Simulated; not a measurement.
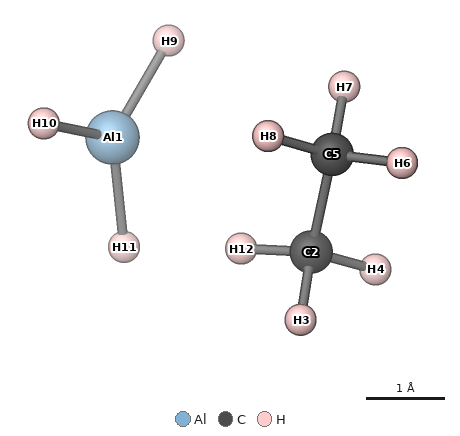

Starting structure of C$_{2}$H$_{9}$Al. The picture is a ball-and-stick view, seen from a free direction.

The run was meant to prepare an end point of a later path (reaction) calculation, from a guessed geometry; whether the relaxed structure still is that end point isn't judged here.

Level of theory: RKS r2SCAN-D4/def2-SVP.

Input file:
```yaml
crystal:
  periodic: [false, false, false]
  atoms:
    - { symbol: Al, position_ang: [-0.135406, -0.296325, -0.409304] }
    - { symbol: C, position_ang: [0.064823, -0.293549, 2.7527] }
    - { symbol: H, position_ang: [-0.837604, -0.536387, 3.335542] }
    - { symbol: H, position_ang: [0.916685, -0.792737, 3.242047] }
    - { symbol: C, position_ang: [0.282359, 1.211817, 2.647441] }
    - { symbol: H, position_ang: [0.388711, 1.669137, 3.64478] }
    - { symbol: H, position_ang: [1.192142, 1.458878, 2.080238] }
    - { symbol: H, position_ang: [-0.563242, 1.718196, 2.153052] }
    - { symbol: H, position_ang: [1.302245, 0.30688, -0.725838] }
    - { symbol: H, position_ang: [-1.444441, 0.568174, -0.681854] }
    - { symbol: H, position_ang: [-0.266538, -1.750204, 0.160831] }
    - { symbol: H, position_ang: [-0.056834, -0.817579, 1.776064] }
basis:
  gaussian: { orbitals: def2-SVP }
hamiltonian:
  xc: r2scan
  dispersion: d4
relax:
  f_tol: 0.03
  max_steps: 50
output:
  orbitals: {}
```

Run as
```bash
dft run input.yaml --threads 2 --pin off --max-ram 3072MiB --backend cpu --events-out ev --progress --plain --runs-dir out
```

What does the optimiser find from here?

The atom that moves furthest after the best rigid fit is H3 (1.21 Å). By element the largest moves are H 1.21 Å, Al 0.46 Å, C 0.41 Å. Among the contacts that change: Al1–H3 3.818 → 2.323 Å, Al1–C2 3.168 → 2.690 Å, Al1–H11 1.567 → 1.591 Å, C2–H3 1.101 → 1.107 Å. Bond angles that change, for instance: H3–C2–H12 105.7° → 111.2°, C5–C2–H12 114.8° → 110.9°, H3–C2–H4 107.4° → 105.0°. Over 21 accepted moves (22 points after the start) the energy falls by 0.232 eV. The largest force component goes from 0.44 to 0.015 eV/Å. The line search rejected the trial step at point 13 of the run, counted from 0. The forces were under the threshold at step 11 (counted from 0), but the run went on from there.

Final geometry:

```xyz
12

Al   -0.4043   -0.5601   -0.1495
C     0.2610   -0.1387    2.4229
H    -0.7749   -0.4071    2.1388
H     0.5161   -0.8195    3.2499
C     0.3710    1.3322    2.7950
H    -0.2981    1.5788    3.6335
H     1.3974    1.5915    3.0957
H     0.0971    1.9816    1.9492
H     0.9251    0.0808   -0.7516
H    -1.7081    0.3452   -0.0315
H    -0.5180   -2.1399    0.0063
H     0.9787   -0.3985    1.6169
```

After the run, drawn alike:

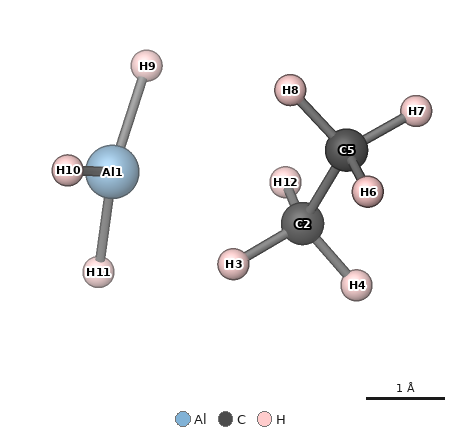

The r2SCAN-D4/def2-SVP relaxation behind this (12 atoms in its input) took 34 s on 2 threads of Intel Xeon 6975P-C (Granite Rapids), with a peak memory of 0.17 GiB. The host was shared, and the program was a development build.
